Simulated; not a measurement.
# What SrSe4S (built on the sites of a database entry of SrSO4) distorts into, part 3 of 3

Wanted: the energy along a soft mode of SrSe4S (built on the sites of a database entry of SrSO4) and the structure at the end.

DFT PBE, scalar-relativistic, plane waves, norm-conserving pseudopotentials.

So far. Step 5 (Energy along the mode, all amplitudes (two of the runs …): The lowest of the steps tried is the last one, at 0.6 Å, 45.8 meV/atom below the parent; the bottom of the well need not coincide with a step. Step 7 (The new phase in its own primitive cell): The largest force component left is 0.11 meV/Å and the pressure is 0.000 GPa, within the tolerances set. The cell now holds 41.14 Å³/atom. The relaxed cell has a = 6.914, c = 17.887 Å (conventional setting).

The structure was built from a prototype and need not be the compound's stable phase.

### Step 8. Modes of the new phase, k-mesh 6×6×6

A relaxed structure may still be a saddle point, so its zone-centre modes are computed. No field response is asked, since the mesh shows no gap.

Contents of input.yaml:

```yaml
crystal:
  lattice:
    - [3.4568587528, 1.9958183315, 5.9623321438]
    - [-3.4568587528, 1.9958183315, 5.9623321438]
    - [0.0, -3.9916366629, 5.9623321438]
  atoms:
    - { symbol: Sr, position: [0.417123193, 0.417123193, 0.417123193] }
    - { symbol: S, position: [0.0198560264, 0.0198560264, 0.0198560264] }
    - { symbol: Se, position: [0.8999886322, 0.8999886322, 0.4235787556] }
    - { symbol: Se, position: [0.8453218868, 0.8453218868, 0.8453218868] }
    - { symbol: Se, position: [0.8999886322, 0.4235787556, 0.8999886322] }
    - { symbol: Se, position: [0.4235787556, 0.8999886322, 0.8999886322] }
kpoints:
  mp_grid: { grid: [6, 6, 6] }
hamiltonian:
  xc: pbe
  pseudopotentials: { kind: nc }
scf:
  occupations: { method: methfessel_paxton, width: 0.2 }
output:
  eigenvalues: true
phonons:
  method: dfpt
```

Launch:

```
> dft run input.yaml --threads 8 --pin off --max-ram 14336MiB --backend cpu --events-out ev --progress --plain --runs-dir out
```

Numbers of over 12 decimals in the logs are rounded to 6 here.

The log of the run:

```text
zone centre: on kpoints.mp_grid the ground state, and the responses unless they are solved on pairs of k-points, stand on 68 of the mesh's 216 k-points, reduced under 2 symmetry operations, with k and −k counted as one. Each operation leaves every solved displacement unchanged or reverses it
[...]
Crystal: 6 atoms, lattice volume = 246.814 Å³
Basis set: ecut = 1170.089609 eV, 22419 PW (Γ), exchange–correlation on 162×162×162 points (8 copies of the dense FFT grid, shifted against one another)
Bands: 48, of which v1, the nominal top of the filled ones, is band 40 counted from 1 (39 counted from 0)
Symmetry: 6 space group operations
k-points: 68 of 216 (irreducible under 2 space group operations, time reversal used)
[...]
SCF iter   1: F=—  HF=-14429.963151 eV  |F-HF|=—  |Δ(HF+E_count)|=         —  Δρ=3.03e-2  dr2=5.02e0  ethr=3.10e-3  ⟨swp⟩=9.4  Hψ=15687  notcnv=0
[...]
SCF iter  12: F=-14428.242404 eV  HF=-14428.242404 eV  |F-HF|=1.27e-11  |Δ(HF+E_count)|=  3.64e-12  S|Δr|=    0.00e0  Δρ=2.27e-8  dr2=1.17e-12  ethr=1.00e-12  ⟨swp⟩=15.9  Hψ=22619  notcnv=0
SCF 1 converged in 12 iterations: F = -14428.242404 eV  dr2 = 1.17e-12
[...]
SCF converged after 12 iterations
[...]
Free energy (F): -14428.242404 eV
[...]
Internal energy: -14428.244125 eV  (E = F + TS)
E sigma→0 (E₀):  -14428.242834 eV
Entropy (-TS):   0.001721 eV (0.287 meV/atom)
Fermi energy:    3.882903 eV
[...]
--- Band table (eV; the first three rows and the last of 68) ---
  k-point 0: bands = [... 36 lower, 2.3472, 2.7434, 3.4333, 3.8529, 3.8529, 5.2828, 6.2495, 6.2495, ... 4 higher]
  k-point 1: bands = [... 36 lower, 2.2796, 2.6123, 3.1740, 3.8667, 3.8955, 5.3979, 6.2950, 6.3132, ... 4 higher]
  k-point 2: bands = [... 36 lower, 2.1287, 2.3876, 2.9077, 3.9579, 4.0328, 5.4657, 6.3357, 6.4431, ... 4 higher]
  k-point 67: bands = [... 36 lower, 2.0475, 3.3745, 3.4382, 3.6427, 3.6427, 5.6998, 5.9488, 6.7231, ... 4 higher]
[...]
ASR residual: 1.414e-4 → 0.000e0 eV/Å²; symmetrization residual: 1.338e-4 eV/Å²
  ASR residual per site (eV/Å²): 8.46e-5 3.05e-5 1.41e-4 4.76e-5 1.22e-4 1.22e-4
[...]
```

Wall time 3.4 min (8 threads of AMD EPYC 9R45 (Zen 5), shared host); peak memory 8.6 GiB; 26 min of CPU time.

Numbers from this step:

| Property | Result |
| --- | --- |
| sum-rule residual before enforcement | 1.41e-4 eV/Å² |
| point group | 3m |
| highest optical mode at the zone centre (no LO-TO term) | 263.2 cm⁻¹ |
| lowest optical zone-centre mode | -75.41 cm⁻¹ |

Patterns of degenerate modes are one choice out of their space. The modes at Γ (shares of kinetic energy by element, %) (negative means imaginary):

```csv
mode,frequency (cm⁻¹),symmetry,Sr %,S %,Se %
1,-75.4,E,0,1,99
2,-75.4,E,0,1,99
3,-51.6,E,39,0,61
4,-51.6,E,39,0,61
5,-38.9,A2,0,0,100
6,-16.7,E,41,1,58
7,-16.7,E,41,1,58
8,0.0,acoustic,20,7,73
9,0.0,acoustic,20,7,73
10,0.0,acoustic,20,7,73
11,48.2,A1,80,2,18
12,119.9,E,0,1,99
13,119.9,E,0,1,99
14,134.7,A1,0,10,90
15,169.1,A1,0,40,60
16,236.0,A1,0,41,59
17,263.2,E,0,89,11
18,263.2,E,0,89,11
```

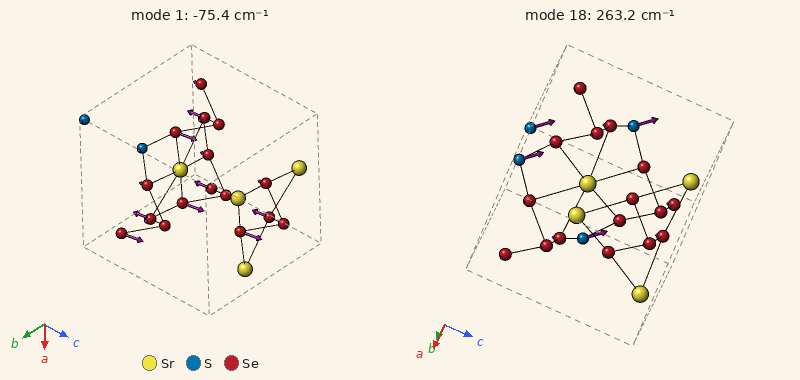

Displacement patterns of modes 1 and 18 at Γ; arrows are exaggerated. Bonds to atoms that aren't drawn are left out.

Before it was imposed, the acoustic sum rule was missed by 1.4e-4 eV/Å². Small misses are needed for a sound result but don't prove that mesh and cutoff are converged. The lowest optical mode is imaginary, 75.4i cm⁻¹, so the energy falls along it.

### Step 9. Outcome

```
unstable mode of the parent                                                      : q = (0, 0, 0), 72i cm⁻¹
depth at the lowest point sampled                                                : 45.8 meV/atom
largest atomic shift at that point                                               : 0.6 Å
space group reached (within 0.01 Å)                                              : R3m
energy gained over the parent (first relaxation, on the mesh of the frozen mode) : 115 meV/atom
volume per atom, phase reached                                                   : 41.1 Å³
lowest optical zone-centre mode, phase reached                                   : -75.4 cm⁻¹
highest optical mode at the zone centre (no LO-TO term), phase reached           : 263 cm⁻¹
```

Along this mode the structure falls into R3m, 115 meV/atom below the parent. At the parent's cell the well is 45.78 meV/atom deep on the steps tried, with its lowest point at a shift of 0.6 Å. That is the last step tried, so the steps alone don't bracket the bottom of the well. Relaxing atoms and cell changes the gain by +69.09 meV/atom against the lowest step (energies at zero smearing). Most of the total comes from this relaxation. The new phase still has an imaginary mode at the zone centre of its cell, so it is a saddle point on the way to a lower structure. Of the 3 patterns followed to their end from this parent, this one ends 326 meV/atom above the lowest, I-4. Each path keeps the symmetry of its pattern, so a lower phase may lie along a pattern not tried. With no gap, or one that is small against the smearing, the frequencies hang on the k mesh and the smearing, most of all near Kohn anomalies. A semilocal functional can close a gap that the real compound would have, so the metallic treatment may be an artefact of the level. The starting cell was built on a prototype and not taken from a measurement, so the phase need not exist.

[Logs are printed without paths, hosts, clocks, repeated set-up lines and the standing remarks that a program may print on its own settings, such as how far it seeks lower states.]

[Hosts, paths, dates, database ids (printed as entryN), source tags and the programs' standing remarks are cut or masked in the printed files.]
